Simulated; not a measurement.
## Co$_{2}$Pd: single-point calculation

System: Co$_{2}$Pd (I4/mmm, 6 atoms in the cell).
Method: DFT PBE, scalar-relativistic, plane waves, PAW, spin-polarised.

The structure was made by a generator, so it may or may not be a known phase. Figures and captions count atoms from 1; the log counts them from 0 in places.

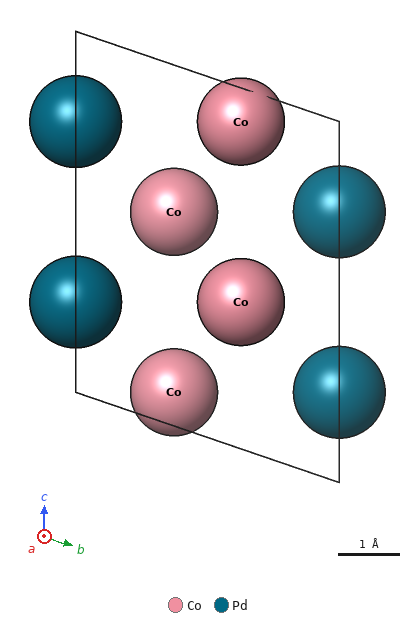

**Figure 1.** The input geometry (spheres-only view of the cell of the calculation, along the a axis).

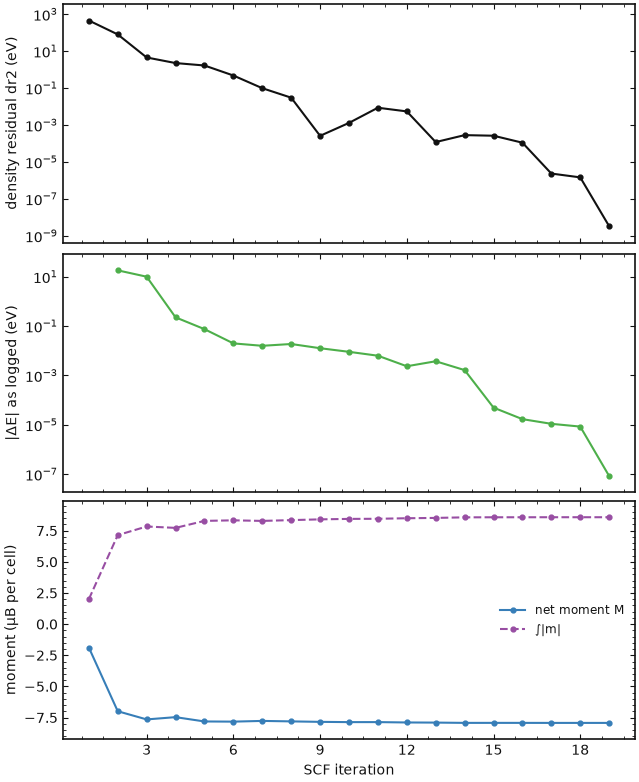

**Figure 2.** Convergence of the self-consistent field: density residual dr2, size of the energy change and magnetic moment against the SCF iteration. The residual falls unevenly and jumps up by a factor of two or more 3 times on the way down. The net moment goes from −1.9 to −7.9 μB per cell.

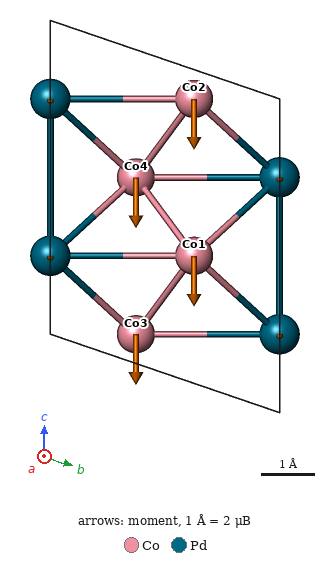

**Figure 3.** Magnetic moments of the sites as orange arrows (ball-and-stick view of the cell of the calculation, along the a axis; atoms are numbered from 1 in the order of the input); small moments hardly show. The run is collinear, so the axis drawn is arbitrary. Site moments: all 4 Co atoms (−1.93 μB); Pd5, Pd6 (−0.22 μB). They are counted near the atoms and needn't add up to the moment of the cell.

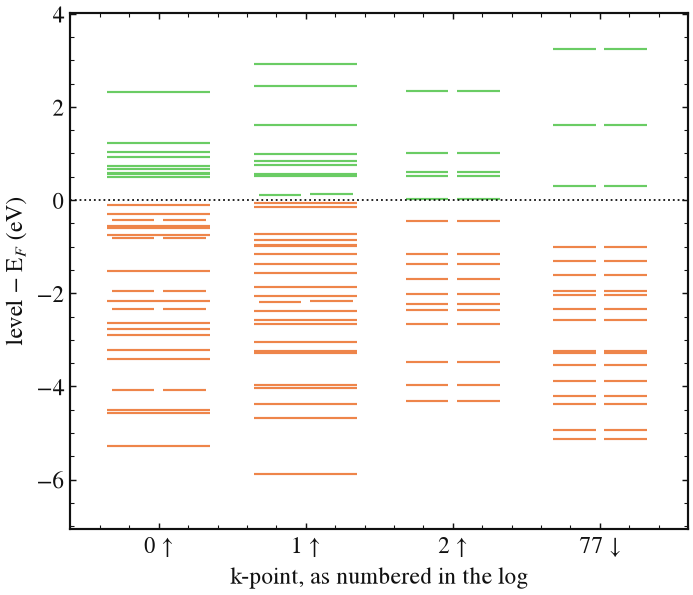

**Figure 4.** Kohn–Sham levels near the Fermi level (dotted) at the few k-points that the log prints; levels within 0.02 eV of each other stand side by side. The system is metallic on the full mesh.

These pictures come from the run below.

## Input
```yaml
crystal:
  lattice:
    - [0.0, 2.9695801899, 0.0]
    - [-1.4847900949, -1.4847900949, 4.3385619063]
    - [5.9391603798, 0.0, 0.0]
  atoms:
    - { symbol: Co, position: [0.8134214125, 0.6268428249, 0.4067107062], spin: -2.13 }
    - { symbol: Co, position: [0.8134214125, 0.6268428249, 0.9067107062], spin: -2.13 }
    - { symbol: Co, position: [0.1865785875, 0.3731571751, 0.0932892938], spin: -2.13 }
    - { symbol: Co, position: [0.1865785875, 0.3731571751, 0.5932892938], spin: -2.13 }
    - { symbol: Pd, position: [0.5, 0.0, 0.25], spin: -0.24 }
    - { symbol: Pd, position: [0.5, 0.0, 0.75], spin: -0.24 }
basis:
  ecutwfc: 420
kpoints:
  mp_grid: { grid: [8, 8, 4] }
hamiltonian:
  xc: pbe
scf:
  occupations: { method: gaussian, width: 0.2 }
  lower_state_search: "off"
output:
  forces: true
  stress: true
  eigenvalues: true
  populations: true
magnetization:
  spin_polarized: true
```

Command:
```bash
dft run input.yaml --threads 4 --pin off --max-ram 8192MiB --backend cpu --events-out ev --progress --plain --runs-dir out
```

## Log
```
Engine: dft, x86_64-unknown-linux-gnu
Pseudopotentials: kind: paw
Pseudopotential: Co, paw, valence charge 17, recommended cutoff 420 eV (normal), Co.paw
Pseudopotential: Pd, paw, valence charge 18, recommended cutoff 420 eV (normal), Pd.paw
Functional definition: PBE
  parameter kappa = 0.804
  parameter beta = 0.06672455060314922
  exchange = pbe_x(kappa = kappa, mu = beta*pi^2/3)
  correlation = pbe_c(beta = beta)
Crystal: 6 atoms, lattice volume = 76.518 Å³
Basis set: ecut = 420 eV, 1461 PW (Γ), exchange–correlation on 40×72×80 points (8 copies of the dense FFT grid, shifted against one another)
Bands: 68, of which v1, the nominal top of the filled ones, is band 52 counted from 1 (51 counted from 0)
Symmetry: 8 space group operations
Space group: I4/mmm (ITA 139), of the structure as read, at distance tolerance 4.2e-5 Å
Magnetic group: BNS 139.531 (UNI 1191), of the structure as read, at distance tolerance 4.2e-5 Å
k-points: 78 of 256
Non-local potential: Co, projectors of the file, l = 0: 3, l = 1: 2, l = 2: 3, l = 3: 1
Non-local potential: Pd, projectors of the file, l = 0: 2, l = 1: 2, l = 2: 2, l = 3: 1
PAW form: soft (Blöchl's): semilocal exchange-correlation on the pseudo side does not see the compensation charge
PAW one-centre angular grid: Co, 590 points (default); XC on 64 Gauss nodes
PAW one-centre angular grid: Pd, 590 points (default); XC on 64 Gauss nodes
Initial density: superposition of atomic densities (chi_scale 0.1, normalization cell)
Starting moments: Σ|m| = 9 μB on 6 of 6 sites
Initial wavefunctions: pseudopotential atomic-orbital guess
Functional: x = pbe(κ = 0.804, μ = 0.2195149727645171), c = pbe(β = 0.06672455060314922)
SCF iter   1: F=—  HF=-34478.110030 eV  |F-HF|=—  |Δ(HF+E_count)|=         —  Δρ=4.57e-1 (↑4.57e-1 ↓2.22e-1)  dr2=4.56e2  dr2_m=2.19e1  M=-1.874 μB ∫|m|=2.003 μB  β_m=0.30  ethr=3.10e-3  ⟨swp⟩=5.4  Hψ=35826  notcnv=0  defer=108
preconditioner: auto → Kerker (q_TF=auto, 2.871 Å⁻¹)  [metal: Δε(μ)=0.006 eV  Ē_g=9.485 eV  σ=0.200 eV  W_gap=0.02  n_scr=26 (ndim 8)  ℏωp=31.8 eV  f_vac=0.000  D(μ)=6.80/eV (n_scr^D=72)]
spin=Collinear: Kerker preconditioning applied to the charge; magnetization (m = ρ↑ − ρ↓) channel mixes plain (no charge-response kernel on spin).
SCF iter   2: F=—  HF=-34459.996503 eV  |F-HF|=—  |Δ(HF+E_count)|=    1.81e1  Δρ=2.43e-1 (↑2.43e-1 ↓1.74e-1)  dr2=8.04e1  dr2_m=1.08e0  M=-6.988 μB ∫|m|=7.145 μB  β_m=0.30  ethr=3.10e-3  ⟨swp⟩=3.8  Hψ=25853  notcnv=0  defer=1082
SCF iter   3: F=—  HF=-34449.990344 eV  |F-HF|=—  |Δ(HF+E_count)|=    1.00e1  Δρ=9.53e-2 (↑9.53e-2 ↓2.65e-2)  dr2=4.54e0  dr2_m=1.38e0  M=-7.644 μB ∫|m|=7.838 μB  β_m=0.30  ethr=3.10e-3  ⟨swp⟩=3.0  Hψ=23116  notcnv=0  defer=1012
SCF iter   4: F=—  HF=-34449.764173 eV  |F-HF|=—  |Δ(HF+E_count)|=   2.26e-1  Δρ=3.42e-2 (↑2.47e-2 ↓3.42e-2)  dr2=2.26e0  dr2_m=3.89e-1  M=-7.462 μB ∫|m|=7.726 μB  β_m=1.00  ethr=3.10e-3  ⟨swp⟩=2.2  Hψ=17146  notcnv=0  defer=949
SCF iter   5: F=—  HF=-34449.689022 eV  |F-HF|=—  |Δ(HF+E_count)|=   7.52e-2  Δρ=4.53e-2 (↑4.53e-2 ↓1.21e-2)  dr2=1.67e0  dr2_m=4.42e-1  M=-7.808 μB ∫|m|=8.288 μB  β_m=0.30  ethr=2.17e-3  ⟨swp⟩=2.1  Hψ=14304  notcnv=0  defer=949
SCF iter   6: F=—  HF=-34449.669120 eV  |F-HF|=—  |Δ(HF+E_count)|=   1.99e-2  Δρ=2.77e-2 (↑2.77e-2 ↓1.09e-2)  dr2=4.79e-1  dr2_m=2.29e-1  M=-7.822 μB ∫|m|=8.333 μB  β_m=0.30  ethr=1.61e-3  ⟨swp⟩=1.1  Hψ=12361  notcnv=0  defer=930
SCF iter   7: F=—  HF=-34449.685037 eV  |F-HF|=—  |Δ(HF+E_count)|=   1.59e-2  Δρ=1.26e-2 (↑6.45e-3 ↓1.26e-2)  dr2=9.85e-2  dr2_m=5.21e-2  M=-7.764 μB ∫|m|=8.286 μB  β_m=0.30  ethr=4.60e-4  ⟨swp⟩=1.7  Hψ=10679  notcnv=0  defer=930
SCF iter   8: F=—  HF=-34449.703861 eV  |F-HF|=—  |Δ(HF+E_count)|=   1.88e-2  Δρ=1.07e-2 (↑6.37e-3 ↓1.07e-2)  dr2=3.02e-2  dr2_m=4.81e-2  M=-7.802 μB ∫|m|=8.350 μB  β_m=0.30  ethr=9.47e-5  ⟨swp⟩=1.1  Hψ=11773  notcnv=0  defer=918
SCF iter   9: F=—  HF=-34449.716558 eV  |F-HF|=—  |Δ(HF+E_count)|=   1.27e-2  Δρ=8.28e-3 (↑7.93e-3 ↓8.28e-3)  dr2=2.59e-4  dr2_m=4.60e-2  M=-7.840 μB ∫|m|=8.410 μB  β_m=0.30  ethr=2.90e-5  ⟨swp⟩=1.2  Hψ=9828  notcnv=0  defer=918
SCF iter  10: F=—  HF=-34449.725632 eV  |F-HF|=—  |Δ(HF+E_count)|=   9.07e-3  Δρ=7.28e-3 (↑7.28e-3 ↓6.49e-3)  dr2=1.30e-3  dr2_m=3.31e-2  M=-7.861 μB ∫|m|=8.448 μB  β_m=0.30  ethr=2.49e-7  ⟨swp⟩=2.1  Hψ=18446  notcnv=0  defer=915
SCF iter  11: F=—  HF=-34449.731943 eV  |F-HF|=—  |Δ(HF+E_count)|=   6.31e-3  Δρ=5.93e-3 (↑3.84e-3 ↓5.93e-3)  dr2=8.62e-3  dr2_m=1.61e-2  M=-7.860 μB ∫|m|=8.457 μB  β_m=0.30  ethr=2.49e-7  ⟨swp⟩=2.6  Hψ=19220  notcnv=0  defer=909
Mixer restart at iter 11: flushing history
spin-set hold released at iteration 11 (site moments contracting): the magnetisation degrees of freedom join the quasi-Newton model from the next iteration; the mixer history was flushed
SCF iter  12: F=—  HF=-34449.734306 eV  |F-HF|=—  |Δ(HF+E_count)|=   2.36e-3  Δρ=6.55e-3 (↑6.55e-3 ↓3.43e-3)  dr2=5.45e-3  dr2_m=1.71e-2  M=-7.889 μB ∫|m|=8.500 μB  β_m=0.65  ethr=2.49e-7  ⟨swp⟩=2.5  Hψ=19005  notcnv=0  defer=909
SCF iter  13: F=—  HF=-34449.738071 eV  |F-HF|=—  |Δ(HF+E_count)|=   3.76e-3  Δρ=2.90e-3 (↑2.60e-3 ↓2.90e-3)  dr2=1.19e-4  dr2_m=5.26e-3  M=-7.899 μB ∫|m|=8.527 μB  β_m=0.82  ethr=2.49e-7  ⟨swp⟩=2.3  Hψ=18838  notcnv=0  defer=909
SCF iter  14: F=—  HF=-34449.739721 eV  |F-HF|=—  |Δ(HF+E_count)|=   1.65e-3  Δρ=9.61e-4 (↑9.61e-4 ↓3.11e-4)  dr2=2.83e-4  dr2_m=2.52e-4  M=-7.922 μB ∫|m|=8.572 μB  β_m=0.79  ethr=1.15e-7  ⟨swp⟩=2.4  Hψ=18822  notcnv=0  defer=909
SCF iter  15: F=—  HF=-34449.739770 eV  |F-HF|=—  |Δ(HF+E_count)|=   4.98e-5  Δρ=4.15e-4 (↑4.15e-4 ↓3.97e-4)  dr2=2.63e-4  dr2_m=2.42e-6  M=-7.921 μB ∫|m|=8.578 μB  β_m=0.79  ethr=1.15e-7  ⟨swp⟩=2.0  Hψ=18170  notcnv=0  defer=909
SCF iter  16: F=—  HF=-34449.739753 eV  |F-HF|=—  |Δ(HF+E_count)|=   1.70e-5  Δρ=2.66e-4 (↑2.66e-4 ↓1.99e-4)  dr2=1.10e-4  dr2_m=1.51e-6  M=-7.922 μB ∫|m|=8.579 μB  β_m=0.89  ethr=1.15e-7  ⟨swp⟩=2.2  Hψ=14684  notcnv=0  defer=909
SCF iter  17: F=—  HF=-34449.739742 eV  |F-HF|=—  |Δ(HF+E_count)|=   1.10e-5  Δρ=4.59e-5 (↑4.59e-5 ↓1.13e-5)  dr2=2.35e-6  dr2_m=3.62e-7  M=-7.924 μB ∫|m|=8.582 μB  β_m=0.95  ethr=1.06e-7  ⟨swp⟩=2.1  Hψ=12656  notcnv=0  defer=909
SCF iter  18: F=—  HF=-34449.739734 eV  |F-HF|=—  |Δ(HF+E_count)|=   8.50e-6  Δρ=3.43e-5 (↑3.43e-5 ↓1.15e-5)  dr2=1.46e-6  dr2_m=1.05e-7  M=-7.924 μB ∫|m|=8.582 μB  β_m=0.93  ethr=2.26e-9  ⟨swp⟩=1.7  Hψ=12186  notcnv=0  defer=909
SCF iter  19: F=-34449.739734 eV  HF=-34449.739734 eV  |F-HF|=5.17e-10  |Δ(HF+E_count)|=   8.45e-8  Δρ=2.35e-6 (↑2.35e-6 ↓9.52e-7)  dr2=3.32e-9  dr2_m=6.35e-10  M=-7.924 μB ∫|m|=8.582 μB  ethr=9.62e-11  ⟨swp⟩=9.5  Hψ=50414  notcnv=0
SCF 1 converged in 19 iterations: F = -34449.739734 eV  dr2 = 3.32e-9
  greatest PAW one-centre occupation: 1.002 electrons in one spin orbital (limit 2), on the Co atom at site 3 (counted from 0), in its partial waves of l = 1
SCF converged after 19 iterations
Magnetization: -7.9241 μB (48.0379 up, 55.9621 down)
Absolute magnetization: 8.5834 μB (∫|ρ↑−ρ↓|, with the PAW one-centre terms)
Spin contamination: 0.2250 ħ² per cell (⟨S²⟩ above its minimum at these occupations)
Per-site moments (μB) at R_I (Å): [(-1.929080247081917, 0.9779462117499098), (-1.929080247081917, 0.9779462117499098), (-1.9290802470819184, 0.9779462117499098), (-1.9290802470819182, 0.9779462117499098), (-0.22174336982190462, 1.0937282166043643), (-0.22174336982190454, 1.0937282166043643)]
Free energy (F): -34449.739734 eV
Harris-Foulkes:  -34449.739734 eV  (|F-HF|=5.17e-10)
Internal energy: -34449.608618 eV  (E = F + TS)
E sigma→0 (E₀):  -34449.674176 eV
Entropy (-TS):   -0.131116 eV (-21.853 meV/atom)
Fermi energy:    18.417456 eV
--- Per-component energies (eV) ---
  E_band       = -1347.571875
  E_kinetic    = 2833.106601
  E_local      = -15518.482684  (includes V_loc(G=0)·N_el)
  E_nonlocal   = 2258.027425
  E_hartree    = 6468.803781
  E_xc         = -970.420802
  E_vxc        = -1239.975380  (∫ρ·V_xc dr)
  E_paw        = -13564.347759  (= ΣΔE_a)
  E_vpaw       = -2617.849735  (= ΣTr[D̂ρ^β])
  E_aug_tail   = 0.000604  (compensation charges beyond the density's cutoff)
  E_ewald      = -15956.295784
  E_smearing   = -0.131116  (= −TS)
  E_closure    = 0.000000  (closes the sum)
  Σ components = -34449.739734   (vs F -34449.739734, Δ=0.00e0)
--- Forces (eV/Å), atoms counted from 1 ---
  atom   1  Co     0.00000001     0.00000000     0.01350819
  atom   2  Co     0.00000001     0.00000000     0.01350819
  atom   3  Co    -0.00000001    -0.00000000    -0.01350819
  atom   4  Co    -0.00000001    -0.00000000    -0.01350819
  atom   5  Pd     0.00000000     0.00000000     0.00000000
  atom   6  Pd     0.00000000     0.00000000     0.00000000
  max |Σ_I F_I| component: 2.78e-17 eV/Å
--- Stress (GPa, compression-positive) ---
       -0.054922       0.000000      -0.000001
        0.000000      -0.054922       0.000000
       -0.000000       0.000000       0.199136
  P = ⅓ Tr σ = 0.0298 GPa (0.298 kbar)
--- Band table (eV; the first three rows and the last of 156) ---
  k-point 0 ↑: bands = ["-75.7075", "-75.6710", "-75.6708", "-75.6373", "-65.9359", "-65.9297", "-39.0919", "-39.0919", "-39.0876", "-39.0852", "-38.9937", "-38.9934", "-38.9925", "-38.9107", "-38.8991", "-38.8991", "-38.8859", "-38.8826", "-31.7318", "-31.7240", "-31.6720", "-31.5769", "-31.5769", "-31.5696", "10.0061", "13.1399", "13.8527", "13.9058", "14.3299", "14.3320", "15.0015", "15.1960", "15.5251", "15.6467", "15.7765", "16.0852", "16.0852", "16.2476", "16.4675", "16.4679", "16.8988", "17.6067", "17.6067", "17.6621", "17.8264", "17.8511", "17.9904", "17.9904", "18.1167", "18.3035", "18.9071", "18.9679", "18.9997", "19.0778", "19.1436", "19.3379", "19.4557", "19.6308", "20.7320", "23.0067", "25.5799", "30.2332", "30.2332", "30.6297", "31.0953", "31.5404", "31.5404", "33.0053"]
  k-point 1 ↑: bands = ["-75.7046", "-75.6846", "-75.6577", "-75.6398", "-65.9350", "-65.9306", "-39.1004", "-39.0957", "-39.0843", "-39.0607", "-39.0308", "-39.0033", "-38.9569", "-38.9061", "-38.9061", "-38.8960", "-38.8885", "-38.8849", "-31.7307", "-31.7251", "-31.6582", "-31.5909", "-31.5758", "-31.5706", "10.3369", "12.5278", "13.7424", "14.0365", "14.3893", "14.4394", "15.1388", "15.1861", "15.3611", "15.7507", "15.8508", "16.0364", "16.2337", "16.2402", "16.3676", "16.5509", "16.8451", "17.0503", "17.2540", "17.4250", "17.4608", "17.5566", "17.6817", "18.2750", "18.3545", "18.5355", "18.5503", "18.9235", "18.9840", "19.1711", "19.2580", "19.3957", "20.0233", "20.8693", "21.3352", "23.4737", "25.9925", "27.9374", "28.0136", "29.6760", "30.1991", "32.1138", "32.3016", "33.6009"]
  k-point 2 ↑: bands = ["-75.6965", "-75.6965", "-75.6469", "-75.6469", "-65.9328", "-65.9328", "-39.1017", "-39.1017", "-39.0628", "-39.0628", "-39.0297", "-39.0297", "-38.9263", "-38.9263", "-38.8964", "-38.8964", "-38.8900", "-38.8900", "-31.7279", "-31.7279", "-31.6246", "-31.6246", "-31.5732", "-31.5732", "11.2667", "11.2667", "14.0997", "14.0997", "14.4397", "14.4397", "14.9467", "14.9467", "15.7615", "15.7615", "16.0582", "16.0582", "16.1770", "16.1770", "16.4096", "16.4096", "16.7227", "16.7227", "17.0486", "17.0486", "17.2596", "17.2596", "17.9768", "17.9768", "18.4408", "18.4408", "18.9419", "18.9419", "19.0257", "19.0257", "19.4232", "19.4232", "20.7628", "20.7628", "23.7731", "23.7731", "25.9500", "25.9500", "27.4246", "27.4246", "30.7341", "30.7341", "33.9055", "33.9055"]
  k-point 77 ↓: bands = ["-77.9912", "-77.9912", "-77.9910", "-77.9910", "-66.1295", "-66.1295", "-41.3935", "-41.3935", "-41.3932", "-41.3932", "-41.2404", "-41.2404", "-41.2393", "-41.2393", "-41.1390", "-41.1390", "-41.1360", "-41.1360", "-31.9687", "-31.9687", "-31.8526", "-31.8526", "-31.8021", "-31.8021", "13.2780", "13.2780", "13.4797", "13.4797", "14.0490", "14.0490", "14.2021", "14.2021", "14.5308", "14.5308", "14.8702", "14.8702", "15.1331", "15.1331", "15.1867", "15.1867", "15.8493", "15.8493", "16.0847", "16.0847", "16.3860", "16.3860", "16.4548", "16.4548", "16.8168", "16.8168", "17.1190", "17.1190", "17.4178", "17.4178", "18.7092", "18.7092", "20.0342", "20.0342", "21.6570", "21.6570", "25.7148", "25.7148", "27.7705", "27.7705", "28.2642", "28.2642", "29.0879", "29.0879"]
--- Löwdin populations: 6 sites ---
  site symbol       q [e]    m [muB]
     0     Co     16.8925    -1.9390
     1     Co     16.8925    -1.9390
     2     Co     16.8925    -1.9390
     3     Co     16.8925    -1.9390
     4     Pd     17.3624    -0.2694
     5     Pd     17.3624    -0.2694
  spilling = 0.016397 (of n_electrons = 104.000000)
```

## File populations.tsv
```
# site	symbol	l	j	q_up	q_dn
# orbitals = lowdin
# n_electrons = 104.000000
# spilling = 0.016397
0	Co	0_3S	-	0.996004	0.995865
0	Co	0_4S	-	0.554187	0.559328
0	Co	1_3P	-	2.998958	2.999209
0	Co	2_3D	-	2.927582	4.861343
1	Co	0_3S	-	0.996004	0.995865
1	Co	0_4S	-	0.554187	0.559328
1	Co	1_3P	-	2.998958	2.999209
1	Co	2_3D	-	2.927582	4.861343
2	Co	0_3S	-	0.996004	0.995865
2	Co	0_4S	-	0.554187	0.559328
2	Co	1_3P	-	2.998958	2.999209
2	Co	2_3D	-	2.927582	4.861343
3	Co	0_3S	-	0.996004	0.995865
3	Co	0_4S	-	0.554187	0.559328
3	Co	1_3P	-	2.998958	2.999209
3	Co	2_3D	-	2.927582	4.861343
4	Pd	0_4S	-	0.998640	0.998804
4	Pd	1_4P	-	2.998163	2.998465
4	Pd	2_4D	-	4.549676	4.818643
5	Pd	0_4S	-	0.998640	0.998804
5	Pd	1_4P	-	2.998163	2.998465
5	Pd	2_4D	-	4.549676	4.818643
```

## Key numbers

- outcome: converged
- space group (tolerance 0.01 Å): I4/mmm (139)
- electrons treated: 104
- free energy: −34449.7397 eV
- Fermi energy: 18.417 eV
- gap on the k-point mesh: none (metallic)
- net moment of the cell: −7.92 μB
- integrated absolute moment: 8.58 μB
- pressure: 0.03 GPa
- largest force (length of the vector): 0.014 eV/Å
- hardware: 4 threads of Intel Xeon @ 2.50GHz (Skylake/Cascade Lake), 189 GiB of memory available, shared host
- wall time: 76 s (CPU time 3 min)
- peak memory: 0.87 GiB
